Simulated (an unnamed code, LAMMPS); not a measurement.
# Structural relaxation of glassy 57SiO2-36ZnO-7P2O5 (mol %) (128 atoms), part 2 of 3

Aim: bring glassy 57SiO2-36ZnO-7P2O5 (mol %) (128 atoms) to a nearby minimum of the energy and see what moves.

unnamed code; Kohn-Sham DFT, PBE, PAW (set soft_2), plane waves.

The cell: 25 Si, 16 Zn, 6 P and 81 O. The quench rate of 25 K/ps far exceeds what a furnace or splat quench reaches. The network of bonds at the start is that of the classical potential that made the cell. The Brillouin zone is sampled at Γ only, in a cell whose shortest periodic width is 12 Å.

So far. Step 3 (Single point at the start): Neighbours are counted within 2.16 Å (O-Si), 2.50 Å (O-Zn), 1.98 Å (O-P).

## Step 4: Relaxation

The atoms are relaxed in the fixed cell, aiming at the force tolerance of the input.

File input.yaml:

```yaml
crystal:
  lattice:
    - [12.1583, 0.0, 0.0]
    - [0.0, 12.1583, 0.0]
    - [0.0, 0.0, 12.1583]
  atoms:
    [... the 128 atom lines of step 3 ...]
kpoints:
  mp_grid: { grid: [1, 1, 1] }
hamiltonian:
  xc: pbe
scf:
  occupations: { method: fermi_dirac, width: 0.025 }
output:
  forces: true
relax:
  f_tol: 0.05
  max_steps: 120
```

On the command line:

```console
$ dft run input.yaml --threads 4 --pin off --max-ram 8192MiB --backend cpu --events-out ev --progress --plain --runs-dir out
```

Numbers of over 12 decimals in the logs are rounded to 6 here.

Output:

```text
[...]
Crystal: 128 atoms, lattice volume = 1797.292 Å³
Basis set: ecut = 420 eV, 35033 PW (Γ), exchange–correlation on 180×180×180 points (8 copies of the dense FFT grid, shifted against one another)
Bands: 532, of which v1, the nominal top of the filled ones, is band 404 counted from 1 (403 counted from 0)
Symmetry: 1 space group operations
[...]
k-points: 1
[...]
SCF iter   1: F=—  HF=-119574.097308 eV  |F-HF|=—  |Δ(HF+E_count)|=         —  Δρ=3.10e-3  dr2=4.23e-1  ethr=1.77e-3  ⟨swp⟩=6.0  Hψ=2448  notcnv=0  defer=105
[...]
SCF iter   7: F=-119573.979885 eV  HF=-119573.979901 eV  |F-HF|=1.59e-5  |Δ(HF+E_count)|=   1.59e-5  Δρ=4.30e-5  dr2=3.05e-5  ethr=7.74e-9  ⟨swp⟩=4.0  Hψ=1664  notcnv=0
SCF 1 converged in 7 iterations: F = -119573.979885 eV  dr2 = 3.05e-5
[...]
relax step   1: F+E_penalty+E_count = -119573.97988529 eV  Δ(F+E_penalty+E_count) = +0.000e0 eV  max|allowed force component| = 4.746e0 eV/Å  Δτ_max = 0.0000 Å  (7 SCF iters, dr2 threshold 6.25e-5 eV, accepted)
[...]
relax step   2: F+E_penalty+E_count = -119579.27866302 eV  Δ(F+E_penalty+E_count) = -5.299e0 eV  max|allowed force component| = 3.294e0 eV/Å  Δτ_max = 0.1045 Å  (7 SCF iters, dr2 threshold 1.00e-4 eV, accepted)
[...]
relax step   3: F+E_penalty+E_count = -119583.51962057 eV  Δ(F+E_penalty+E_count) = -4.241e0 eV  max|allowed force component| = 8.423e-1 eV/Å  Δτ_max = 0.1985 Å  (8 SCF iters, dr2 threshold 1.00e-4 eV, accepted)
relax step   4: F+E_penalty+E_count = -119584.39159611 eV  Δ(F+E_penalty+E_count) = -8.720e-1 eV  max|allowed force component| = 4.833e-1 eV/Å  Δτ_max = 0.2000 Å  (8 SCF iters, dr2 threshold 4.64e-5 eV, accepted)
relax step   5: F+E_penalty+E_count = -119584.66129523 eV  Δ(F+E_penalty+E_count) = -2.697e-1 eV  max|allowed force component| = 6.262e-1 eV/Å  Δτ_max = 0.1792 Å  (8 SCF iters, dr2 threshold 1.53e-5 eV, accepted)
relax step   6: F+E_penalty+E_count = -119584.87087479 eV  Δ(F+E_penalty+E_count) = -2.096e-1 eV  max|allowed force component| = 2.265e-1 eV/Å  Δτ_max = 0.2000 Å  (7 SCF iters, dr2 threshold 1.00e-4 eV, accepted)
relax step   7: F+E_penalty+E_count = -119584.94568337 eV  Δ(F+E_penalty+E_count) = -7.481e-2 eV  max|allowed force component| = 2.174e-1 eV/Å  Δτ_max = 0.2000 Å  (8 SCF iters, dr2 threshold 6.71e-6 eV, accepted)
relax step   8: F+E_penalty+E_count = -119584.98484976 eV  Δ(F+E_penalty+E_count) = -3.917e-2 eV  max|allowed force component| = 1.512e-1 eV/Å  Δτ_max = 0.0442 Å  (7 SCF iters, dr2 threshold 6.18e-6 eV, accepted)
relax step   9: F+E_penalty+E_count = -119584.97382028 eV  Δ(F+E_penalty+E_count) = +1.103e-2 eV  max|allowed force component| = 5.745e-1 eV/Å  Δτ_max = 0.2000 Å  (8 SCF iters, dr2 threshold 1.10e-5 eV, rejected (line search))
relax step  10: F+E_penalty+E_count = -119585.04272378 eV  Δ(F+E_penalty+E_count) = -5.787e-2 eV  max|allowed force component| = 1.129e-1 eV/Å  Δτ_max = 0.1000 Å  (11 SCF iters, accepted)
relax step  11: F+E_penalty+E_count = -119585.07071286 eV  Δ(F+E_penalty+E_count) = -2.799e-2 eV  max|allowed force component| = 1.413e-1 eV/Å  Δτ_max = 0.0958 Å  (8 SCF iters, dr2 threshold 6.16e-6 eV, accepted)
relax step  12: F+E_penalty+E_count = -119585.10840279 eV  Δ(F+E_penalty+E_count) = -3.769e-2 eV  max|allowed force component| = 2.548e-1 eV/Å  Δτ_max = 0.1500 Å  (7 SCF iters, dr2 threshold 1.11e-5 eV, accepted)
relax step  13: F+E_penalty+E_count = -119585.17234255 eV  Δ(F+E_penalty+E_count) = -6.394e-2 eV  max|allowed force component| = 3.304e-1 eV/Å  Δτ_max = 0.1957 Å  (7 SCF iters, dr2 threshold 6.49e-5 eV, accepted)
relax step  14: F+E_penalty+E_count = -119585.22172337 eV  Δ(F+E_penalty+E_count) = -4.938e-2 eV  max|allowed force component| = 2.867e-1 eV/Å  Δτ_max = 0.1949 Å  (7 SCF iters, dr2 threshold 1.00e-4 eV, accepted)
relax step  15: F+E_penalty+E_count = -119585.27273607 eV  Δ(F+E_penalty+E_count) = -5.101e-2 eV  max|allowed force component| = 1.996e-1 eV/Å  Δτ_max = 0.2000 Å  (7 SCF iters, dr2 threshold 6.19e-5 eV, accepted)
relax step  16: F+E_penalty+E_count = -119585.27926550 eV  Δ(F+E_penalty+E_count) = -6.529e-3 eV  max|allowed force component| = 2.050e-1 eV/Å  Δτ_max = 0.0735 Å  (6 SCF iters, dr2 threshold 1.93e-5 eV, accepted)
relax step  17: F+E_penalty+E_count = -119585.25237438 eV  Δ(F+E_penalty+E_count) = +2.689e-2 eV  max|allowed force component| = 3.072e-1 eV/Å  Δτ_max = 0.2000 Å  (7 SCF iters, dr2 threshold 2.04e-5 eV, rejected (line search))
relax step  18: F+E_penalty+E_count = -119585.29217501 eV  Δ(F+E_penalty+E_count) = -1.291e-2 eV  max|allowed force component| = 6.664e-2 eV/Å  Δτ_max = 0.0520 Å  (10 SCF iters, accepted)
relax step  19: F+E_penalty+E_count = -119585.29720791 eV  Δ(F+E_penalty+E_count) = -5.033e-3 eV  max|allowed force component| = 5.109e-2 eV/Å  Δτ_max = 0.0392 Å  (9 SCF iters, accepted)
relax step  20: F+E_penalty+E_count = -119585.29336068 eV  Δ(F+E_penalty+E_count) = +3.847e-3 eV  max|allowed force component| = 1.180e-1 eV/Å  Δτ_max = 0.0583 Å  (9 SCF iters, rejected (line search))
[...]
relax step  21: F+E_penalty+E_count = -119585.29876899 eV  Δ(F+E_penalty+E_count) = -1.561e-3 eV  max|allowed force component| = 1.686e-2 eV/Å  Δτ_max = 0.0160 Å  (9 SCF iters, accepted)
SCF converged after 9 iterations
Free energy (F): -119585.298769 eV
[...]
Internal energy: -119585.298769 eV  (E = F + TS)
E sigma→0 (E₀):  -119585.298769 eV
Fermi energy:    4.551553 eV
[...]
--- Forces (eV/Å), atoms counted from 1 ---
  atom   1  Si     0.00074934    -0.00031471     0.00036776
  atom   2  Si     0.00676867    -0.00403940    -0.00365109
  atom   3  Si     0.00461992     0.00343209     0.00147235
  atom   4  Si    -0.00185662    -0.00188506    -0.00081310
  atom   5  Si    -0.00884742     0.00424113    -0.00996839
  atom   6  Si    -0.00721148     0.00079535     0.00686372
  atom   7  Si    -0.00351975     0.00111974     0.00154093
  atom   8  Si    -0.00025036     0.00660163     0.01058563
  atom   9  Si     0.00298477    -0.00032053     0.00688779
  atom  10  Si    -0.00145276    -0.00142484    -0.00713281
  atom  11  Si     0.00140503     0.00269256     0.00358260
  atom  12  Si     0.00318353     0.00398713     0.00483342
  atom  13  Si    -0.00143838     0.00089433    -0.00479250
  atom  14  Si     0.00087443    -0.00691899    -0.01348016
[...]
atom 127  O      0.00304255    -0.00129774    -0.00201460
  atom 128  O     -0.01036629     0.00135240     0.01186787
  max |Σ_I F_I| component: 6.53e-5 eV/Å
--- Relaxed structure (21 steps of the walk, 18 accepted, 0 SCFs on fresh bases) ---
  F+E_penalty+E_count = -119585.29876899 eV   max|allowed force component| = 1.686e-2 eV/Å
  atoms:
    - { symbol: Si, position: [0.053261, 0.308314, 0.566043] }
    - { symbol: Si, position: [0.821135, 0.364209, 0.662075] }
    - { symbol: Si, position: [0.325216, 0.402602, 0.816964] }
    - { symbol: Si, position: [0.559607, 0.588232, 0.443268] }
[...]
- { symbol: O, position: [0.270626, 0.453379, 0.185387] }
```

The job ended after 7.7 min (4 threads of Arm Neoverse V2, shared host; peak memory 2.7 GiB; 30 min of CPU time).

The steps of the relaxation:

```tsv
step	energy less that of the first step (eV)	largest force component (eV/Å)
1	0.0000	4.7465
2	-5.2988	3.2937
3	-9.5397	0.8423
4	-10.4117	0.4833
5	-10.6814	0.6262
6	-10.8910	0.2265
7	-10.9658	0.2174
8	-11.0050	0.1512
9	-10.9939	0.5745
10	-11.0628	0.1129
11	-11.0908	0.1413
12	-11.1285	0.2548
13	-11.1925	0.3304
14	-11.2418	0.2867
15	-11.2929	0.1996
16	-11.2994	0.2050
17	-11.2725	0.3072
18	-11.3123	0.0666
19	-11.3173	0.0511
20	-11.3135	0.1181
21	-11.3189	0.0169
```

Relaxation steps 9, 17, 20 were tried and not accepted.

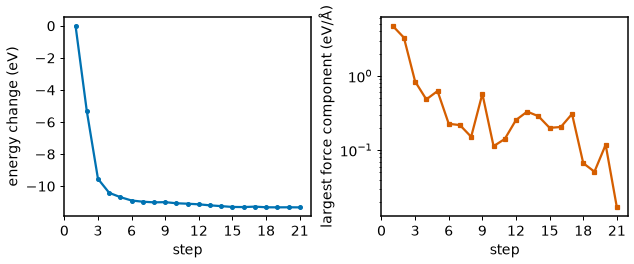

Energy and largest force along the relaxation.

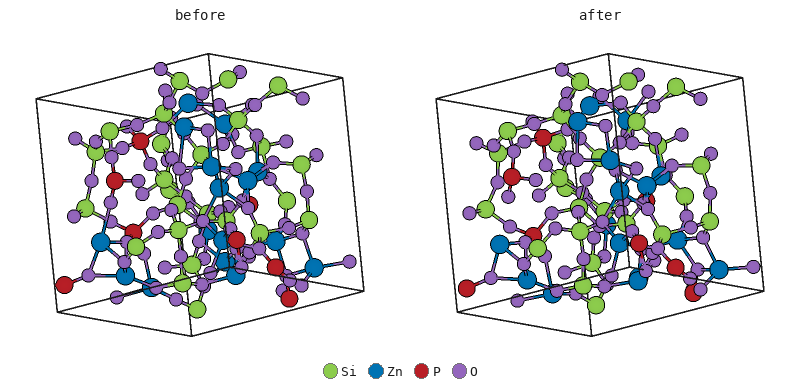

Before and after, at one scale.

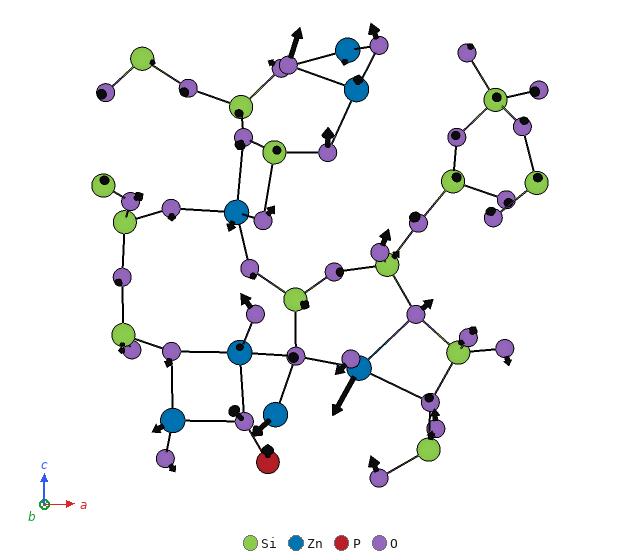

Displacements in the relaxation, exaggerated; the longest in the cell stands for 1.20 Å. Drawn is a slice 4 Å thick, seen along the normal of the ac plane.

The atoms that moved most (Å):

```tsv
atom	dx	dy	dz	length
Zn34	-0.590	-0.336	-0.988	1.199
O88	0.244	-0.115	0.814	0.858
O56	-0.337	-0.642	0.362	0.810
O115	-0.106	-0.741	0.089	0.754
Zn40	-0.428	0.421	-0.454	0.752
Zn33	-0.064	0.601	0.227	0.646
O93	0.035	0.415	0.473	0.630
O76	0.111	-0.013	0.513	0.525
```

The relaxation changed the energy by -88.4 meV/atom, and atoms moved by 0.34 Å r.m.s., 1.2 Å at most.

## Step 5: Local order after relaxation

Bonds before and after, by the cutoffs listed below:

```tsv
pair	bonds before	bonds after	mean before (Å)	mean after (Å)	spread before (Å)	spread after (Å)
O-Si	100	100	1.616	1.638	0.062	0.031
O-Zn	65	64	2.037	2.016	0.118	0.126
O-P	24	24	1.526	1.554	0.027	0.035
```

Density 2.98 g/cm³, 14.04 Å³ an atom.

Pair distribution functions g(r), in bins of 0.2 Å:

```tsv
r (Å)	total	O-O	O-Si	O-Zn	O-P	Si-Si	Si-Zn
1.40	0.12	0.00	0.00	0.00	2.03	0.00	0.00
1.60	3.91	0.00	12.76	0.00	12.75	0.00	0.00
1.80	0.40	0.00	0.47	1.75	0.00	0.00	0.00
2.00	0.90	0.00	0.00	5.67	0.00	0.00	0.00
2.20	0.17	0.00	0.00	1.06	0.00	0.00	0.00
2.40	0.18	0.32	0.00	0.29	0.00	0.00	0.00
2.60	1.72	4.14	0.00	0.16	0.00	0.00	0.25
2.80	0.81	1.86	0.00	0.00	0.00	0.28	0.22
3.00	0.64	0.59	0.08	0.48	0.00	3.24	1.95
3.20	0.92	0.72	0.24	0.54	0.57	3.65	3.53
3.40	1.03	1.02	0.82	1.15	0.51	0.00	2.48
3.60	0.86	0.68	1.21	1.01	1.47	0.00	0.27
3.80	0.98	0.85	1.44	1.06	1.44	0.16	0.50
4.00	1.15	0.74	2.02	1.23	1.77	0.14	0.45
4.20	1.11	0.64	1.80	1.29	2.01	0.13	1.01
4.40	1.02	0.71	1.06	1.93	0.98	1.07	0.74
4.60	0.99	0.86	0.87	1.30	0.98	1.72	1.44
4.80	1.08	1.31	0.90	0.72	0.82	1.20	1.39
5.00	1.18	1.69	0.67	0.86	1.06	1.46	0.78
5.20	1.10	1.41	0.72	0.72	0.38	1.44	1.19
5.40	1.02	1.10	0.97	0.79	0.75	1.57	1.05
5.60	0.82	0.85	0.75	0.65	1.02	0.88	1.09
5.80	0.88	0.82	0.84	1.00	0.96	1.29	0.85
6.00	0.97	0.92	1.03	0.97	1.06	0.51	1.25
```

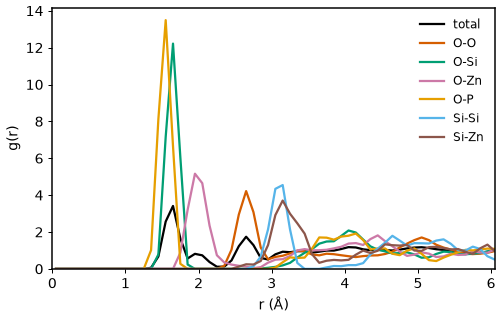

Pair distribution functions, lightly smoothed.

Bonds by pair of elements; cutoffs follow the first minimum of g(r), held within bounds set by covalent radii, and pairs that aren't listed don't count as bonded:

```tsv
pair A-B	cutoff (Å)	bonds	mean length (Å)	spread (Å)	shortest (Å)	B about A	A about B
O-Si	2.08	100	1.64	0.031	1.56	1.24	4
O-Zn	2.5	64	2.02	0.126	1.82	0.79	4
O-P	1.98	24	1.55	0.035	1.49	0.296	4
```

How many atoms have how many bonded neighbours:

```tsv
element	mean	2	3	4	5
O	2.32	56	24	1	0
P	4	0	0	6	0
Si	4	0	0	25	0
Zn	4	0	1	14	1
```

Bond angles (no mean is given where the spread exceeds 20°):

```tsv
angle	count	mean (°)	spread (°)
O-Si-O	150	109	4.3
O-Zn-O	97	-	-
Si-O-Zn	52	125	16.2
O-P-O	36	109	4.3
Si-O-Si	30	144	12.6
```

Oxygen atoms by the number of network formers (Si, P, Ge, B, Al, As, Ga) bound to them:

```tsv
network formers bound to O	O atoms	per cent
0	0	0
1	38	46.9
2	43	53.1
```

Network units: each former by its oxygen neighbours and how many of them bridge to another former:

```tsv
former	O neighbours	bridging O	atoms
Si	4	2	9
Si	4	3	9
Si	4	4	7
P	4	1	1
P	4	2	3
P	4	3	2
```

Bond length by coordination (bonds to H left out):

```tsv
element	coordination	atoms	mean bond length (Å)
O	2	56	1.66
O	3	24	1.88
O	4	1	2.01
Zn	3	1	1.92
Zn	4	14	2.02
Zn	5	1	2.06
```

Rings of the network by King's shortest-path rule, up to 12 atoms, one path for each pair of neighbours; H, halogens, alkali and alkaline-earth atoms are left out, and the last column divides by all other atoms, bonded or not:

```tsv
ring size (atoms)	rings	per network atom
4	11	0.086
6	6	0.047
8	27	0.211
10	49	0.383
12	27	0.211
```

For some of the pairs, g(r) has its first main peak near 2.6 Å (O-O), 1.6 Å (O-Si), 2.0 Å (O-Zn), 1.5 Å (O-P), 3.1 Å (Si-Si) and 3.1 Å (Si-Zn). Counting bonds as in the table, 69 % of O atoms have 2, all P atoms have 4, all Si atoms have 4 and 88 % of Zn atoms have 4 bonded neighbours. The O-Si-O angle averages 109° with a spread of 4°. Counting bonds to Si and P alone, not to Zn, 53 % of the oxygens join two of these atoms and 47 % one. Rings of 10 atoms are the most common (41 % of those counted); sizes run from 4 to 12, where the search stops.

(Part 2 of 3 ends here.)

[Logs are printed without paths, hosts, clocks, repeated set-up lines and the standing remarks that a program may print on its own settings, such as how far it seeks lower states.]

[Hosts, paths, dates, database ids (printed as entryN), source tags and the programs' standing remarks are cut or masked in the printed files.]
